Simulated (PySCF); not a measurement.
**Geometry relaxation, with input and output: CH₇BOSi₂**

System: CH₇BOSi₂.
Method: PBE0-D3(BJ)/def2-SVP geometry optimisation, gas phase (PySCF 2.14.0).

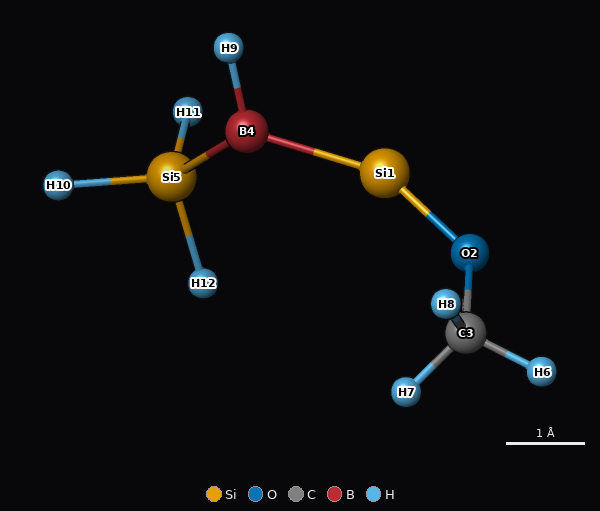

*The structure as given in the input (ball-and-stick view, seen at a tilt; atoms are numbered from 1 in the order of the input).*

Bond lengths as drawn: B–H 1.17 Å, B–Si 1.86 to 1.96 Å, C–H 1.09 to 1.11 Å, C–O 1.39 Å, H–Si 1.46 to 1.50 Å and O–Si 1.61 Å.

The input
```
{"job": {"xc": "PBE0", "basis": "def2-SVP", "d3": "d3bj", "grid": 2, "kind": "geom", "shake": 0.01}, "charge": 0, "multiplicity": 1}
Si    -0.776785    -0.802648     0.205888
O     -0.555064    -0.917461     1.795275
C      0.568830    -0.914154     2.608092
B     -0.093575    -0.464480    -1.488093
Si    -0.335581     1.345930    -2.199818
H      0.249591    -0.936595     3.651402
H      1.192376    -0.012408     2.453503
H      1.223456    -1.782344     2.406940
H     -0.182936    -1.344328    -2.249373
H      0.655810     1.783591    -3.185153
H     -1.644477     1.605826    -2.837317
H     -0.263155     2.411485    -1.144346
```

The first line tells a small driver script what to run in PySCF; the rest is the geometry in Å.

Run as:
```bash
OMP_NUM_THREADS=1 python <driver script> task.json out
```

Log
```
step   0  E = -720.59224172  max force = 0.023934
step   1  E = -720.59946612  max force = 0.012126
step   2  E = -720.60207153  max force = 0.008272
step   3  E = -720.60480041  max force = 0.005969
step   4  E = -720.60653217  max force = 0.008258
step   5  E = -720.60765172  max force = 0.004723
step   6  E = -720.60793998  max force = 0.001847
step   7  E = -720.60799133  max force = 0.001047
step   8  E = -720.60803010  max force = 0.000685
step   9  E = -720.60805074  max force = 0.000723
step  10  E = -720.60808548  max force = 0.001017
step  11  E = -720.60812348  max force = 0.001141
step  12  E = -720.60817251  max force = 0.001191
step  13  E = -720.60824448  max force = 0.001603
step  14  E = -720.60835163  max force = 0.002845
step  15  E = -720.60849496  max force = 0.003142
step  16  E = -720.60867096  max force = 0.002559
step  17  E = -720.60872681  max force = 0.001252
step  18  E = -720.60876237  max force = 0.000300
step  19  E = -720.60877049  max force = 0.000230
optimisation converged
```

Trajectory as extended XYZ (Å, eV, eV/Å), 9 of the 20 frames kept, from step=0 to step=19
```
12
Properties=species:S:1:pos:R:3:forces:R:3 step=0 energy=-19608.31365
Si   -0.7768   -0.8026    0.2059   -0.8072   0.2023  -1.0792
O    -0.5551   -0.9175    1.7953   -0.2637  -0.0386   0.1792
C     0.5688   -0.9142    2.6081    1.2307   0.0905   0.2801
B    -0.0936   -0.4645   -1.4881    0.6503   0.1293   0.8461
Si   -0.3356    1.3459   -2.1998   -0.5559   1.0082   0.6613
H     0.2496   -0.9366    3.6514   -0.0773  -0.0574   0.2517
H     1.1924   -0.0124    2.4535   -0.1889  -0.0478  -0.0062
H     1.2235   -1.7823    2.4069   -0.1752   0.0024   0.0643
H    -0.1829   -1.3443   -2.2494   -0.0715  -1.0032  -0.6268
H     0.6558    1.7836   -3.1852    0.6091  -0.1602  -0.4632
H    -1.6445    1.6058   -2.8373   -0.3777  -0.0983  -0.2521
H    -0.2632    2.4115   -1.1443    0.0274  -0.0273   0.1447
12
Properties=species:S:1:pos:R:3:forces:R:3 step=2 energy=-19608.58114
Si   -0.9556   -0.7605    0.1448   -0.4254  -0.1087   0.0386
O    -0.6265   -0.7836    1.7431    0.1176   0.0362   0.1576
C     0.5826   -0.8326    2.4703    0.1140   0.0374  -0.0550
B    -0.0332   -0.5748   -1.4684    0.2357  -0.1831   0.0132
Si   -0.3437    1.3277   -2.0305   -0.1198   0.2792  -0.1357
H     0.3440   -0.7536    3.5398    0.0026  -0.0042   0.0075
H     1.2490   -0.0019    2.1878   -0.0135  -0.0017   0.0041
H     1.1130   -1.7808    2.2893   -0.0199  -0.0070   0.0093
H    -0.0796   -1.4782   -2.2722    0.0142   0.0762  -0.0674
H     0.7723    1.7622   -2.9339    0.0511  -0.0430   0.0121
H    -1.6247    1.5578   -2.7774    0.0525  -0.0115  -0.0212
H    -0.3593    2.2907   -0.8756   -0.0091  -0.0698   0.0368
12
Properties=species:S:1:pos:R:3:forces:R:3 step=5 energy=-19608.73298
Si   -1.4977   -1.0072    0.3206   -0.0534   0.0030   0.0594
O    -0.7654   -0.8145    1.7946    0.1455  -0.0029   0.0044
C     0.6186   -0.6465    2.0284   -0.1720  -0.0303   0.0598
B    -0.3021   -0.7281   -1.2021   -0.1082   0.0362  -0.1711
Si   -0.2922    1.2448   -1.7013    0.1232  -0.2429   0.0638
H     0.7713   -0.4346    3.0971    0.0136   0.0091  -0.0044
H     1.0173    0.1923    1.4346    0.0387   0.0156  -0.0102
H     1.1752   -1.5607    1.7665    0.0219   0.0082  -0.0028
H    -0.0312   -1.5309   -2.0682    0.0410   0.0645   0.0183
H     1.1643    1.5407   -1.9247   -0.0198   0.0695   0.0136
H    -1.0399    1.6028   -2.9456   -0.0243   0.0115  -0.0076
H    -0.7799    2.1143   -0.5829   -0.0062   0.0583  -0.0232
12
Properties=species:S:1:pos:R:3:forces:R:3 step=7 energy=-19608.74222
Si   -1.5505   -1.0347    0.3533   -0.0272   0.0097   0.0440
O    -0.7595   -0.8360    1.8004    0.0387  -0.0257  -0.0538
C     0.6211   -0.6427    2.0043   -0.0220   0.0112   0.0133
B    -0.3623   -0.7281   -1.1905    0.0184   0.0136   0.0020
Si   -0.2768    1.2313   -1.6836   -0.0092   0.0356   0.0042
H     0.7959   -0.4205    3.0676    0.0006   0.0012   0.0015
H     0.9998    0.1994    1.3991   -0.0032  -0.0015  -0.0006
H     1.1935   -1.5457    1.7355   -0.0034  -0.0044   0.0065
H    -0.0392   -1.5134   -2.0511   -0.0031  -0.0268  -0.0068
H     1.1878    1.5338   -1.8210    0.0095  -0.0003  -0.0003
H    -0.9494    1.5875   -2.9733    0.0026  -0.0077  -0.0083
H    -0.8219    2.1416   -0.6237   -0.0014  -0.0046  -0.0016
12
Properties=species:S:1:pos:R:3:forces:R:3 step=10 energy=-19608.74478
Si   -1.5921   -1.0089    0.4096    0.0098   0.0008  -0.0368
O    -0.7464   -0.8788    1.8318   -0.0316  -0.0258   0.0523
C     0.6322   -0.6908    2.0291    0.0276   0.0129  -0.0127
B    -0.4007   -0.6591   -1.1420    0.0148   0.0371  -0.0198
Si   -0.2764    1.2702   -1.7392   -0.0048  -0.0312  -0.0003
H     0.8135   -0.4573    3.0891   -0.0016   0.0061  -0.0026
H     1.0167    0.1401    1.4117    0.0035  -0.0041  -0.0072
H     1.1967   -1.6025    1.7719   -0.0014   0.0005   0.0051
H    -0.0481   -1.4815   -1.9599   -0.0160  -0.0042   0.0154
H     1.1950    1.5685   -1.8044   -0.0050  -0.0018   0.0023
H    -0.8608    1.5237   -3.0955    0.0043   0.0081   0.0053
H    -0.8910    2.2486   -0.7851    0.0003   0.0016  -0.0011
12
Properties=species:S:1:pos:R:3:forces:R:3 step=12 energy=-19608.74715
Si   -1.6105   -1.0284    0.4502    0.0230   0.0417  -0.0489
O    -0.7363   -0.9530    1.8596    0.0193  -0.0348   0.0309
C     0.6399   -0.7328    2.0429   -0.0135   0.0123  -0.0010
B    -0.4300   -0.5812   -1.0997   -0.0299  -0.0244   0.0143
Si   -0.2792    1.3114   -1.7832   -0.0062  -0.0613   0.0100
H     0.8162   -0.4063    3.0790    0.0007   0.0107  -0.0020
H     1.0211    0.0416    1.3536    0.0032  -0.0030  -0.0102
H     1.2101   -1.6606    1.8709   -0.0017  -0.0045   0.0098
H    -0.0658   -1.4446   -1.8721    0.0062   0.0171  -0.0044
H     1.1944    1.6047   -1.7720    0.0050   0.0104   0.0055
H    -0.7695    1.4852   -3.1879   -0.0048   0.0205  -0.0029
H    -0.9521    2.3362   -0.9242   -0.0013   0.0153  -0.0010
12
Properties=species:S:1:pos:R:3:forces:R:3 step=14 energy=-19608.75203
Si   -1.5855   -1.0882    0.4317    0.0141   0.0771   0.0732
O    -0.7212   -1.0247    1.8501    0.0773  -0.0230  -0.1216
C     0.6463   -0.7507    2.0377   -0.0714  -0.0022   0.0321
B    -0.4292   -0.5514   -1.1075   -0.0611  -0.1463   0.0586
Si   -0.2955    1.3349   -1.7826   -0.0002   0.0402   0.0045
H     0.7760   -0.1806    2.9703    0.0051   0.0120  -0.0003
H     1.0632   -0.1683    1.1956   -0.0043  -0.0017   0.0009
H     1.2149   -1.6905    2.1271   -0.0024  -0.0065   0.0142
H    -0.0717   -1.4321   -1.8637    0.0403   0.0418  -0.0500
H     1.1723    1.6461   -1.6905    0.0142   0.0081   0.0026
H    -0.7126    1.5345   -3.2066   -0.0077  -0.0049  -0.0153
H    -1.0185    2.3434   -0.9448   -0.0040   0.0055   0.0012
12
Properties=species:S:1:pos:R:3:forces:R:3 step=17 energy=-19608.76223
Si   -1.5393   -1.1085    0.3482   -0.0002  -0.0223   0.0276
O    -0.6996   -0.9948    1.7726   -0.0212   0.0060  -0.0374
C     0.6546   -0.7127    2.0096    0.0132   0.0055   0.0104
B    -0.3887   -0.6522   -1.2078    0.0093   0.0030   0.0372
Si   -0.3239    1.3018   -1.6973    0.0067   0.0644  -0.0234
H     0.7364    0.1091    2.7386   -0.0060  -0.0057   0.0007
H     1.1778   -0.4202    1.0808    0.0068  -0.0100  -0.0092
H     1.1535   -1.5986    2.4345   -0.0012   0.0021   0.0005
H    -0.0358   -1.4478   -2.0502   -0.0038   0.0021  -0.0082
H     1.1349    1.6507   -1.5753   -0.0078  -0.0114  -0.0063
H    -0.7642    1.6504   -3.0864    0.0021  -0.0181   0.0060
H    -1.0671    2.1951   -0.7501    0.0021  -0.0159   0.0023
12
Properties=species:S:1:pos:R:3:forces:R:3 step=19 energy=-19608.76342
Si   -1.5405   -1.1005    0.3670   -0.0085   0.0040  -0.0118
O    -0.6938   -1.0158    1.7874    0.0006  -0.0084   0.0113
C     0.6605   -0.7404    2.0309    0.0032   0.0050  -0.0043
B    -0.3934   -0.6151   -1.1857    0.0007  -0.0013   0.0058
Si   -0.3288    1.3258   -1.7294    0.0042  -0.0046   0.0047
H     0.7431    0.0994    2.7389    0.0008   0.0000  -0.0011
H     1.1963   -0.4793    1.0996    0.0000  -0.0011   0.0001
H     1.1444   -1.6199    2.4850    0.0001   0.0000   0.0004
H    -0.0376   -1.4235   -2.0163    0.0039   0.0051  -0.0025
H     1.1284    1.6787   -1.6075   -0.0024   0.0015  -0.0028
H    -0.7549    1.6195   -3.1349   -0.0049  -0.0028   0.0008
H    -1.0853    2.2433   -0.8181    0.0022   0.0026  -0.0004
```

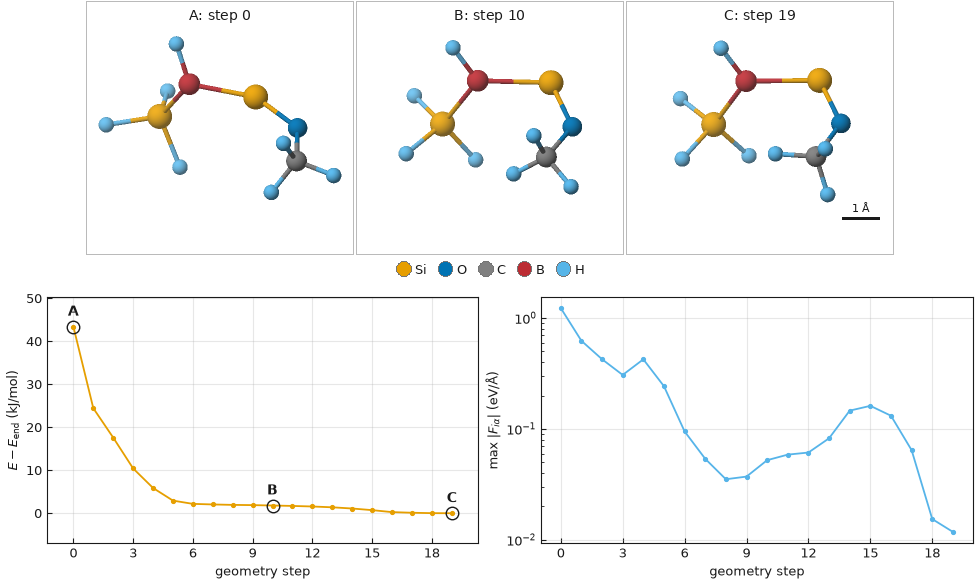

*Frames of the relaxation (ball-and-stick view, seen at a tilt) above the curves, on which the letters mark them (steps are counted from 0).*

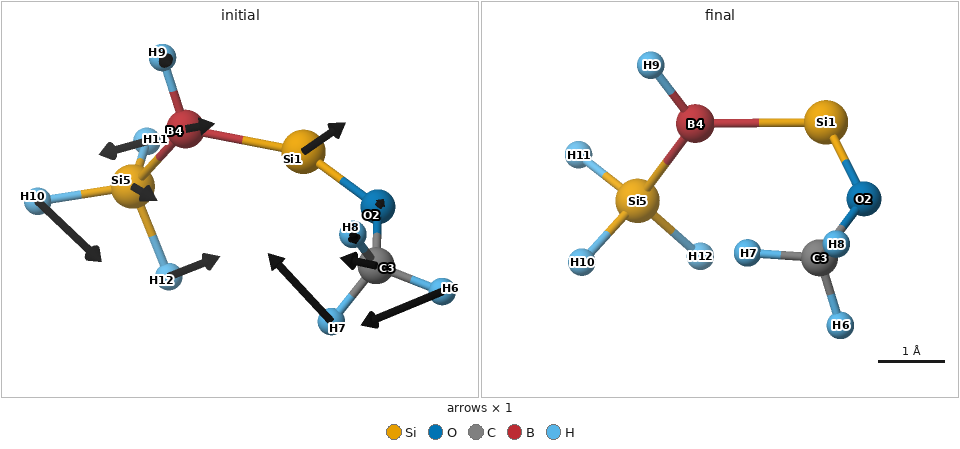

*Before (left) and after (right) the relaxation, at one scale (ball-and-stick view, seen at a tilt). The black arrows give the displacements, at true length.*

After 19 geometry steps the energy has fallen by 43.4 kJ/mol. Largest force component: 1.2 eV/Å at the start, 0.012 eV/Å at the end. The largest move after the best rigid fit is that of H10, 1.63 Å. By element the largest moves are H 1.63 Å, Si 0.83 Å, C 0.62 Å, B 0.46 Å, O 0.15 Å. Distances before and after: Si1–B4 1.858 → 1.991 Å, B4–Si5 1.960 → 2.017 Å, Si1–O2 1.609 → 1.656 Å, B4–H9 1.167 → 1.212 Å. Among the angles that change: O2–Si1–B4 149.7° → 111.2°, B4–Si5–H10 115.9° → 103.6°, Si1–B4–H9 115.4° → 122.7°. (Atoms are counted from 1 in the order of the input.)

Results in brief

```tsv
quantity	value
outcome	converged
total energy	−720.608770 hartree
dipole moment	1.90 D
point group	C1
hardware	1 CPU thread, shared host
wall time	2.3 min
peak memory	0.62 GiB
```

Hardware used: one thread of Arm Neoverse V2. The machine was shared with other jobs.
